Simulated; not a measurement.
# SnI2Cl2: trial inputs and their diagnosis

3 inputs were typed for SnI2Cl2. Each is run as it stands; the log then has to tell whether the result can be used.

Program: an electronic-structure code, Gaussian basis. Level of theory: the settings change from run to run. These are calculated values, not measurements.

## (1) The molecule

The geometry comes from an earlier relaxation with PBE0-D4 in a triple-zeta def2 set; it is a stationary point. Sn, I take a core potential in def2 sets; no spin-orbit term is included.

SMILES `[Cl][Sn]([Cl])([I])[I]`, 5 atoms, charge 0, spin multiplicity 1.

Atoms are counted from 1 here; the program's logs count them from 0.

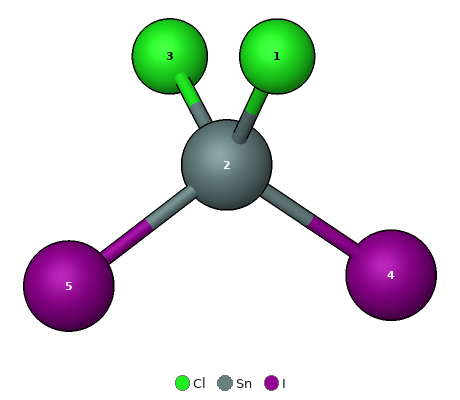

The geometry (chlorine green, tin teal, iodine purple); atoms are numbered from 1 in the order of the file.

## (2) Input 1

File in.yaml:

```yaml
crystal:
  periodic: [false, false, false]
  atoms:
    - {symbol: Cl, position_ang: [-0.354892, -0.597176, 2.099734]}
    - {symbol: Sn, position_ang: [0.036855, -0.026929, 0.008367]}
    - {symbol: Cl, position_ang: [1.881240, -1.295700, -0.610527]}
    - {symbol: I, position_ang: [-2.063005, -0.835193, -1.481941]}
    - {symbol: I, position_ang: [0.538513, 2.697434, -0.326813]}
basis:
  gaussian: {orbitals: def2-mTZVP, final_grid: {core_spheres: 5, valence_spheres: 4, degree: 11}}
total_charge: 1
magnetization: {spin_polarized: true, initial_magnetization: 2}
hamiltonian: {xc: {name: B2PLYP}}
output: {forces: true}
```

The run is started by

```sh
> dft run in.yaml --threads 4 --pin off --events-out ev --progress --plain --max-ram 11315MiB
```

What it wrote:

```text
Error: a molecule whose nuclei and cores have a total charge of 106 cannot have a net charge of 1 together with 2 unpaired electrons
```

Run time: 0.05 s. Hardware: 4 threads of Arm Neoverse V2, shared host.

**Diagnosis.** Refused before any calculation. The number of unpaired electrons doesn't fit the electron count. Its coordinates are also moved off the relaxed structure (shortest distance 2.20 Å, against 2.30 Å), and have to be restored too. To mend it, make charge and initial_magnetization agree: an even electron count takes an even number of unpaired electrons.

## (3) Input 2

File in.yaml:

```yaml
crystal:
  periodic: [false, false, false]
  atoms:
    - {symbol: Cl, position_ang: [-0.446926, -0.467767, 2.228072]}
    - {symbol: Sn, position_ang: [0.028242, -0.037726, 0.014177]}
    - {symbol: Cl, position_ang: [1.863877, -1.321495, -0.528448]}
    - {symbol: I, position_ang: [-2.027162, -0.768652, -1.482507]}
    - {symbol: I, position_ang: [0.631869, 2.522038, -0.272595]}
basis:
  gaussian: {orbitals: def2-TZVP}
hamiltonian: {xc: {name: PBE1PBE}}
scf: {lower_state_search: full}
```

The command is unchanged.

What it wrote:

```text
Error: YAML parse error: error: line 11 column 19: hamiltonian.xc: no functional is named "PBE1PBE"; the names, which are not case-sensitive, are SVWN5, SPW92, PBE, PBE0, PBEsol, revPBE, revPBE0, RPBE, rPW86-PBE, HSE06, wPBEh, LC-wPBE, HISS, HF, BLYP, B3LYP, B3LYP5, BHLYP, CAM-B3LYP, r2SCAN, r2SCANh, r2SCAN0, r2SCAN50, B97, wB97, wB97X, wB97X-V, B97M-V, wB97M-V, B2PLYP, B2GP-PLYP, PBE0-DH, PBE-QIDH
  --> <input>:11:19
   |
 9 | basis:
10 |   gaussian: {orbitals: def2-TZVP}
11 | hamiltonian: {xc: {name: PBE1PBE}}
   |                   ^ hamiltonian.xc: no functional is named "PBE1PBE"; the names, which are not case-sensitive, are SVWN5, SPW92, PBE, PBE0, PBEsol, revPBE, revPBE0, RPBE, rPW86-PBE, HSE06, wPBEh, LC-wPBE, HISS, HF, BLYP, B3LYP, B3LYP5, BHLYP, CAM-B3LYP, r2SCAN, r2SCANh, r2SCAN0, r2SCAN50, B97, wB97, wB97X, wB97X-V, B97M-V, wB97M-V, B2PLYP, B2GP-PLYP, PBE0-DH, PBE-QIDH
12 | scf: {lower_state_search: full}
   |
```

It took 0.05 s on 4 threads of Arm Neoverse V2, shared host.

**Diagnosis.** Refused before any calculation. The method's name isn't one that the program takes here. To mend it, name a functional that the program knows.

## (4) Input 3

File in.yaml:

```yaml
crystal:
  periodic: [false, false, false]
  atoms:
    - {symbol: Cl, position_ang: [-0.446926, -0.467767, 2.228072]}
    - {symbol: Sn, position_ang: [0.028242, -0.037726, 0.014177]}
    - {symbol: Cl, position_ang: [1.863877, -1.321495, -0.528448]}
    - {symbol: I, position_ang: [-2.027162, -0.768652, -1.482507]}
    - {symbol: I, position_ang: [0.631869, 2.522038, -0.272595]}
basis:
  gaussian: {orbitals: def2-SVPD}
total_charge: 1
magnetization: {spin_polarized: true, initial_magnetization: 2}
hamiltonian: {xc: {name: revPBE}, dispersion: d3bj}
output: {forces: true}
```

Launched as before.

What it wrote:

```text
Error: a molecule whose nuclei and cores have a total charge of 106 cannot have a net charge of 1 together with 2 unpaired electrons
```

Wall time 0.05 s (4 threads of Arm Neoverse V2, shared host).

What is wrong: The program refused the input. The number of unpaired electrons doesn't fit the electron count. To mend it, make charge and initial_magnetization agree: an even electron count takes an even number of unpaired electrons.

## (5) How the tries ended

```csv
input,level,ended,cause,time
1,B2PLYP/def2-mTZVP,refused,the number of unpaired electrons doesn't fit the electron count,0.05 s
2,PBE1PBE/def2-TZVP,refused,the method's name isn't one that the program takes here,0.05 s
3,revPBE/def2-SVPD,refused,the number of unpaired electrons doesn't fit the electron count,0.05 s
```

3 refused. A refusal costs next to no computing time.
